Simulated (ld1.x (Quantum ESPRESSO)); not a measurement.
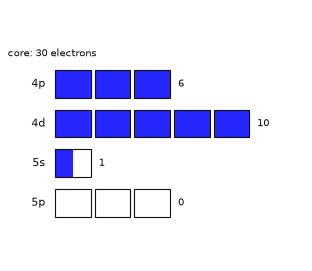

The valence shells of the reference configuration: a box for each of the 2l + 1 orbitals, shaded by the share of the shell that is filled, with the electron count at the right.

Pseudopotential generation for Ag (part 1 of 2)

- system: silver (Ag, Z = 47), core [Ar] 3d10 4s2, reference valence 4p6 4d10 5s1 5p0, valence charge 17.
- method: PAW potential, PBE, scalar-relativistic, made with ld1.x (Quantum ESPRESSO) 7.5

### Input
```
 &input
   title='Ag', zed=47., rel=1, dft='PBE', iswitch=3,
   config='[Kr] 4d10 5s1 5p0',
   nld=3, rlderiv=3.10, eminld=-6.0, emaxld=5.0, deld=0.02
 /
 &inputp
   pseudotype=3, lpaw=.true., tm=.true., lloc=-1, rcloc=2.45,
   nlcc=.true., new_core_ps=.true., rcore=0.70,
   which_augfun='BG', rmatch_augfun=1.00,
   file_pseudopw='Ag.UPF', file_wfcaegen='ae.wfc', file_wfcncgen='nc.wfc', file_beta='beta', file_chi='chi', file_wfcusgen='us.wfc'
 /
6
5S  1  0   1.00   0.00  2.15  2.85  0.0
5S  1  0   0.00   4.20  2.15  2.85  0.0
4P  2  1   6.00   0.00  1.35  1.54  0.0
5P  3  1   0.00   0.00  1.35  1.54  0.0
4D  3  2  10.00   0.00  1.75  1.85  0.0
4D  3  2   0.00   1.85  1.75  1.85  0.0
 &test
   configts(1)='4p6 4d10 5s1 5p0'
 /
```

### Input of the test run
```
 &input
   title='Ag', zed=47., rel=1, dft='PBE', iswitch=2,
   config='[Kr] 4d10 5s1 5p0'
 /
 &test
   file_pseudo='Ag.UPF', nconf=8,
   configts(1)='4p6 4d10 5s1 5p0',
   configts(2)='4p6 4d10 5s0 5p0',
   configts(3)='4p6 4d9 5s0 5p0',
   configts(4)='4p6 4d8 5s0 5p0',
   configts(5)='4p6 4d9 5s1 5p0',
   configts(6)='4p5 4d10 5s1 5p0',
   configts(7)='4p6 4d9 5s1 5p1',
   configts(8)='4p6 4d7 5s0 5p0'
 /
```

Hardware: 1 CPU thread, shared host.

Launched with:
```bash
ld1.x < Ag.in > Ag.out
```

### Output
```
     Program LD1 v.7.5
     --------------------------- All-electron run ----------------------------

     Ag
     scalar relativistic calculation

     atomic number is 47.00
     dft =PBE   lsd =0 sic =0 latt =0  beta=0.20 tr2=1.0E-14
     Exchange-correlation= PBE
                           (   1   4   3   4   0   0   0)
     mesh =1237 r(mesh) =  99.46963 a.u. xmin = -7.00 dx = 0.01250
     1 Ry =  13.60569312 eV, c = 137.03599908

     n l     nl                  e(Ry)          e(Ha)          e(eV)
     1 0     1S 1( 2.00)     -1861.7536      -930.8768    -25330.4483
     2 0     2S 1( 2.00)      -274.1154      -137.0577     -3729.5296
     2 1     2P 1( 6.00)      -245.8688      -122.9344     -3345.2153
     3 0     3S 1( 2.00)       -50.2523       -25.1262      -683.7174
     3 1     3P 1( 6.00)       -40.9750       -20.4875      -557.4932
     4 0     4S 1( 2.00)        -6.9861        -3.4931       -95.0511
     4 1     4P 1( 6.00)        -4.3046        -2.1523       -58.5668
     3 2     3D 1(10.00)       -26.3476       -13.1738      -358.4778
     4 2     4D 1(10.00)        -0.5471        -0.2735        -7.4433
     5 0     5S 1( 1.00)        -0.3237        -0.1619        -4.4046
     5 1     5P 1( 0.00)        -0.0541        -0.0271        -0.7367

     final scf error:  5.7E-15 reached in  29 iterations

     Etot =  -10632.075544 Ry,   -5316.037772 Ha, -144656.757108 eV

     Ekin =   11045.682223 Ry,    5522.841111 Ha,  150284.162659 eV
     Encl =  -25700.050737 Ry,  -12850.025369 Ha, -349667.003579 eV
     Eh   =    4320.465290 Ry,    2160.232645 Ha,   58782.924888 eV
     Exc  =    -298.172319 Ry,    -149.086160 Ha,   -4056.841075 eV

     normalization and overlap integrals

     s(1S/1S) =  1.000000  <r> =   0.0311  <r2> =    0.0013  r(max) =   0.0202
     s(2S/2S) =  1.000000  <r> =   0.1349  <r2> =    0.0215  r(max) =   0.1136
     s(2P/2P) =  1.000000  <r> =   0.1177  <r2> =    0.0169  r(max) =   0.0907
     s(3S/3S) =  1.000000  <r> =   0.3685  <r2> =    0.1553  r(max) =   0.3328
     s(3P/3P) =  1.000000  <r> =   0.3676  <r2> =    0.1569  r(max) =   0.3246
     s(4S/4S) =  1.000000  <r> =   0.9120  <r2> =    0.9431  r(max) =   0.8186
     s(4P/4P) =  1.000000  <r> =   1.0010  <r2> =    1.1499  r(max) =   0.8714
     s(3D/3D) =  1.000000  <r> =   0.3458  <r2> =    0.1425  r(max) =   0.2725
     s(4D/4D) =  1.000000  <r> =   1.4179  <r2> =    2.5077  r(max) =   1.0381
     s(5S/5S) =  1.000000  <r> =   3.1661  <r2> =   11.7172  r(max) =   2.4902
     s(5P/5P) =  1.000000  <r> =   5.3534  <r2> =   35.0967  r(max) =   3.8569

     ------------------------ End of All-electron run ------------------------

     --------------------- Generating PAW atomic setup --------------------

      Generating local potential from pseudized AE potential:
      Matching radius rcloc =   2.4500

      Local pseudo, rcloc= 2.459 Estimated cut-off energy=     4.13 Ry

      Computing core charge for nlcc:

       r > 0.70 : true rho core
      Core charge pseudized with two Bessel functions
      Integrated core pseudo-charge :  10.77
      Wfc-us  5S rcutus= 2.857  Estimated cut-off energy=     5.65 Ry
      Wfc-us  5S rcutus= 2.857  Estimated cut-off energy=     5.44 Ry
      Wfc-us  4P rcutus= 1.529  Estimated cut-off energy=    36.22 Ry
      Wfc-us  5P rcutus= 1.529  Estimated cut-off energy=    65.76 Ry
      Wfc-us  4D rcutus= 1.868  Estimated cut-off energy=    33.54 Ry
      Wfc-us  4D rcutus= 1.868  Estimated cut-off energy=    59.31 Ry

     Required augmentation: BG   radius:    1.000000
     Message from routine us2paw:
     WARNING: using Bloechl style augmentation functions is not a good idea, as analytical overlap are not implemented in pwscf: use BESSEL or GAUSS instead.
     Message from routine us2paw:
     WARNING: using Bloechl style augmentation functions is not a good idea, as analytical overlap are not implemented in pwscf: use BESSEL or GAUSS instead.
     Message from routine us2paw:
     WARNING: using Bloechl style augmentation functions is not a good idea, as analytical overlap are not implemented in pwscf: use BESSEL or GAUSS instead.
     Message from routine us2paw:
     WARNING: using Bloechl style augmentation functions is not a good idea, as analytical overlap are not implemented in pwscf: use BESSEL or GAUSS instead.
     Message from routine us2paw:
     WARNING: using Bloechl style augmentation functions is not a good idea, as analytical overlap are not implemented in pwscf: use BESSEL or GAUSS instead.
     Message from routine us2paw:
     WARNING: using Bloechl style augmentation functions is not a good idea, as analytical overlap are not implemented in pwscf: use BESSEL or GAUSS instead.
     Message from routine us2paw:
     WARNING: using Bloechl style augmentation functions is not a good idea, as analytical overlap are not implemented in pwscf: use BESSEL or GAUSS instead.
     Message from routine us2paw:
     WARNING: using Bloechl style augmentation functions is not a good idea, as analytical overlap are not implemented in pwscf: use BESSEL or GAUSS instead.
     Message from routine us2paw:
     WARNING: using Bloechl style augmentation functions is not a good idea, as analytical overlap are not implemented in pwscf: use BESSEL or GAUSS instead.
     Message from routine us2paw:
     WARNING: using Bloechl style augmentation functions is not a good idea, as analytical overlap are not implemented in pwscf: use BESSEL or GAUSS instead.
     Message from routine us2paw:
     WARNING: using Bloechl style augmentation functions is not a good idea, as analytical overlap are not implemented in pwscf: use BESSEL or GAUSS instead.
     Message from routine us2paw:
     WARNING: using Bloechl style augmentation functions is not a good idea, as analytical overlap are not implemented in pwscf: use BESSEL or GAUSS instead.
     Message from routine us2paw:
     WARNING: using Bloechl style augmentation functions is not a good idea, as analytical overlap are not implemented in pwscf: use BESSEL or GAUSS instead.
     Message from routine us2paw:
     WARNING: using Bloechl style augmentation functions is not a good idea, as analytical overlap are not implemented in pwscf: use BESSEL or GAUSS instead.
     Message from routine us2paw:
     WARNING: using Bloechl style augmentation functions is not a good idea, as analytical overlap are not implemented in pwscf: use BESSEL or GAUSS instead.
     Message from routine us2paw:
     WARNING: using Bloechl style augmentation functions is not a good idea, as analytical overlap are not implemented in pwscf: use BESSEL or GAUSS instead.
     Message from routine us2paw:
     WARNING: using Bloechl style augmentation functions is not a good idea, as analytical overlap are not implemented in pwscf: use BESSEL or GAUSS instead.
     Message from routine us2paw:
     WARNING: using Bloechl style augmentation functions is not a good idea, as analytical overlap are not implemented in pwscf: use BESSEL or GAUSS instead.
     Message from routine us2paw:
     WARNING: using Bloechl style augmentation functions is not a good idea, as analytical overlap are not implemented in pwscf: use BESSEL or GAUSS instead.
     Message from routine us2paw:
     WARNING: using Bloechl style augmentation functions is not a good idea, as analytical overlap are not implemented in pwscf: use BESSEL or GAUSS instead.
     Message from routine us2paw:
     WARNING: using Bloechl style augmentation functions is not a good idea, as analytical overlap are not implemented in pwscf: use BESSEL or GAUSS instead.
     Message from routine us2paw:
     WARNING: using Bloechl style augmentation functions is not a good idea, as analytical overlap are not implemented in pwscf: use BESSEL or GAUSS instead.
     Message from routine us2paw:
     WARNING: using Bloechl style augmentation functions is not a good idea, as analytical overlap are not implemented in pwscf: use BESSEL or GAUSS instead.
     Message from routine us2paw:
     WARNING: using Bloechl style augmentation functions is not a good idea, as analytical overlap are not implemented in pwscf: use BESSEL or GAUSS instead.
     Message from routine us2paw:
     WARNING: using Bloechl style augmentation functions is not a good idea, as analytical overlap are not implemented in pwscf: use BESSEL or GAUSS instead.
     Message from routine us2paw:
     WARNING: using Bloechl style augmentation functions is not a good idea, as analytical overlap are not implemented in pwscf: use BESSEL or GAUSS instead.
     Gaussians generated with zeta:    30.941406

     Estimated PAW energy = -490.540602 Ryd

     The PAW screened D coefficients
     0.83858     1.69402     0.00000     0.00000     0.00000     0.00000
     1.69402     3.01047     0.00000     0.00000     0.00000     0.00000
     0.00000     0.00000    -5.91790    -0.91401     0.00000     0.00000
     0.00000     0.00000    -0.91401    -0.31029     0.00000     0.00000
     0.00000     0.00000     0.00000     0.00000    -2.09490    -2.01183
     0.00000     0.00000     0.00000     0.00000    -2.01183    -4.39762

     The PAW descreened D coefficients (US)
    -3.84313    -9.40401     0.00000     0.00000     0.00000     0.00000
    -9.40401   -24.73615     0.00000     0.00000     0.00000     0.00000
     0.00000     0.00000    -4.03286    -1.78776     0.00000     0.00000
     0.00000     0.00000    -1.78776    -0.69433     0.00000     0.00000
     0.00000     0.00000     0.00000     0.00000     3.93999    -1.82939
     0.00000     0.00000     0.00000     0.00000    -1.82939    -8.96794

     ------------------- End of pseudopotential generation -------------------

     --------------------------- All-electron run ----------------------------

     Ag
     scalar relativistic calculation

     atomic number is 47.00
     dft = SLA  PW   PBX  PBC   lsd =0 sic =0 latt =0  beta=0.20 tr2=1.0E-14
     Exchange-correlation=  SLA  PW   PBX  PBC
                           (   1   4   3   4   0   0   0)
     mesh =1237 r(mesh) =  99.46963 a.u. xmin = -7.00 dx = 0.01250
     1 Ry =  13.60569312 eV, c = 137.03599908

     n l     nl                  e(Ry)          e(Ha)          e(eV)
     1 0     1S 1( 2.00)     -1861.7536      -930.8768    -25330.4483
     2 0     2S 1( 2.00)      -274.1154      -137.0577     -3729.5296
     2 1     2P 1( 6.00)      -245.8688      -122.9344     -3345.2153
     3 0     3S 1( 2.00)       -50.2523       -25.1262      -683.7174
     3 1     3P 1( 6.00)       -40.9750       -20.4875      -557.4932
     4 0     4S 1( 2.00)        -6.9861        -3.4931       -95.0511
     4 1     4P 1( 6.00)        -4.3046        -2.1523       -58.5668
     3 2     3D 1(10.00)       -26.3476       -13.1738      -358.4778
     4 2     4D 1(10.00)        -0.5471        -0.2735        -7.4433
     5 0     5S 1( 1.00)        -0.3237        -0.1619        -4.4046
     5 1     5P 1( 0.00)        -0.0541        -0.0271        -0.7367

     final scf error:  5.7E-15 reached in  29 iterations

     Etot =  -10632.075544 Ry,   -5316.037772 Ha, -144656.757108 eV

     Ekin =   11045.682223 Ry,    5522.841111 Ha,  150284.162659 eV
     Encl =  -25700.050737 Ry,  -12850.025369 Ha, -349667.003579 eV
     Eh   =    4320.465290 Ry,    2160.232645 Ha,   58782.924888 eV
     Exc  =    -298.172319 Ry,    -149.086160 Ha,   -4056.841075 eV

     normalization and overlap integrals

     s(1S/1S) =  1.000000  <r> =   0.0311  <r2> =    0.0013  r(max) =   0.0202
     s(2S/2S) =  1.000000  <r> =   0.1349  <r2> =    0.0215  r(max) =   0.1136
     s(2P/2P) =  1.000000  <r> =   0.1177  <r2> =    0.0169  r(max) =   0.0907
     s(3S/3S) =  1.000000  <r> =   0.3685  <r2> =    0.1553  r(max) =   0.3328
     s(3P/3P) =  1.000000  <r> =   0.3676  <r2> =    0.1569  r(max) =   0.3246
     s(4S/4S) =  1.000000  <r> =   0.9120  <r2> =    0.9431  r(max) =   0.8186
     s(4P/4P) =  1.000000  <r> =   1.0010  <r2> =    1.1499  r(max) =   0.8714
     s(3D/3D) =  1.000000  <r> =   0.3458  <r2> =    0.1425  r(max) =   0.2725
     s(4D/4D) =  1.000000  <r> =   1.4179  <r2> =    2.5077  r(max) =   1.0381
     s(5S/5S) =  1.000000  <r> =   3.1661  <r2> =   11.7172  r(max) =   2.4902
     s(5P/5P) =  1.000000  <r> =   5.3534  <r2> =   35.0967  r(max) =   3.8569

     ------------------------ End of All-electron run ------------------------

     Computing logarithmic derivative in   3.09913
     Computing logarithmic derivative in   3.09913
     Computing the partial wave expansion
     R is outside the sphere for l=    0 j= 0.00
     R is outside the sphere for l=    0 j= 0.00
     R is outside the sphere for l=    1 j= 0.00
     R is outside the sphere for l=    1 j= 0.00
     R is outside the sphere for l=    2 j= 0.00
     R is outside the sphere for l=    2 j= 0.00

     ---------------------- Testing the pseudopotential ----------------------

     Ag
     scalar relativistic calculation

     atomic number is 47.00   valence charge is 17.00
     dft = SLA  PW   PBX  PBC   lsd =0 sic =0 latt =0  beta=0.20 tr2=1.0E-14
     mesh =1237 r(mesh) =  99.46963 xmin = -7.00 dx = 0.01250

     n l     nl             e AE (Ry)        e PS (Ry)    De AE-PS (Ry)
     2 1     4P   1( 6.00)       -4.30458       -4.30458        0.00000
     3 2     4D   1(10.00)       -0.54707       -0.54707        0.00000
     1 0     5S   1( 1.00)       -0.32373       -0.32374        0.00000
     3 1     5P   1( 0.00)       -0.05415       -0.05415       -0.00000

     eps = 6.8E-17  iter =  6

     Etot =  -10632.075544 Ry,   -5316.037772 Ha, -144656.757108 eV
     Etotps =  -490.540604 Ry,    -245.270302 Ha,   -6674.144928 eV

     Ekin =     324.809410 Ry,     162.404705 Ha,    4419.257159 eV
     Encl =    -716.038640 Ry,    -358.019320 Ha,   -9742.201997 eV
     Ehrt =     198.860943 Ry,      99.430471 Ha,    2705.640960 eV
     Ecxc =    -298.172318 Ry,    -149.086159 Ha,   -4056.841050 eV
     (Ecc =     -32.783361 Ry,     -16.391681 Ha,    -446.040355 eV)

     ---------------------- End of pseudopotential test ----------------------
```

(Continued in part 2.) Outcome of the run: generated.

Time and hardware: the run behind this took 2.8 s of wall time on one thread (processor not recorded).
